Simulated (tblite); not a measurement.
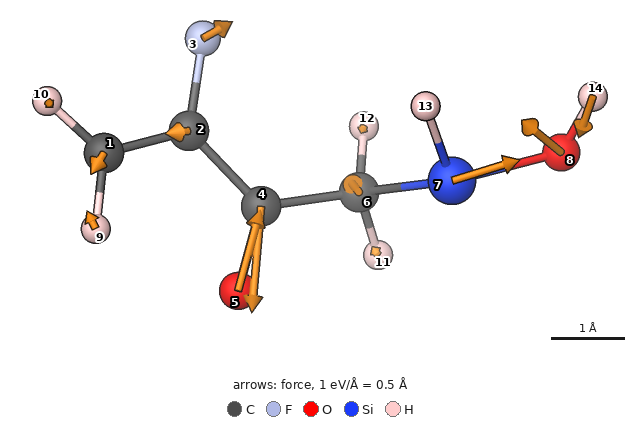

Starting geometry of C4H6FO2Si (multiplicity 2) with the computed forces as orange arrows. Style: ball-and-stick. Shown at a tilt.

These are results of GFN2-xTB geometry optimisation, gas phase (tblite 0.8.0), not measurements. 

Question: Is this structure relaxed? If not, where do the atoms go?

Answer: It isn't relaxed: the largest force vector, on C4, is 3.03 eV/Å. The final displacements have little in common with the starting forces (cosine between the two patterns 0.19). After 167 geometry steps the energy has fallen by 15.9 kcal/mol. The atom that moves furthest after the best rigid fit is H14 (2.63 Å). Largest moves by element: H 2.63 Å, O 1.85 Å, F 0.97 Å, C 0.63 Å, Si 0.31 Å. Among the contacts that change: Si7–O8 1.714 → 1.615 Å, C4–O5 1.268 → 1.225 Å, C6–Si7 1.868 → 1.911 Å, C2–F3 1.337 → 1.370 Å. Among the angles between lasting bonds that change: Si7–O8–H14 112.4° → 125.0°, C4–C6–Si7 111.7° → 101.8°, C2–C4–C6 125.3° → 116.4°. Among other motions, groups turn about Si7–O8 by about 105°, C6–Si7 by about 90°.

Cost: the GFN2-xTB geometry optimisation behind this (14 atoms in its input) took 0.91 s on one thread of Arm Neoverse V2, with a peak memory of 0.18 GiB. The host was shared with other jobs, which can slow a run.
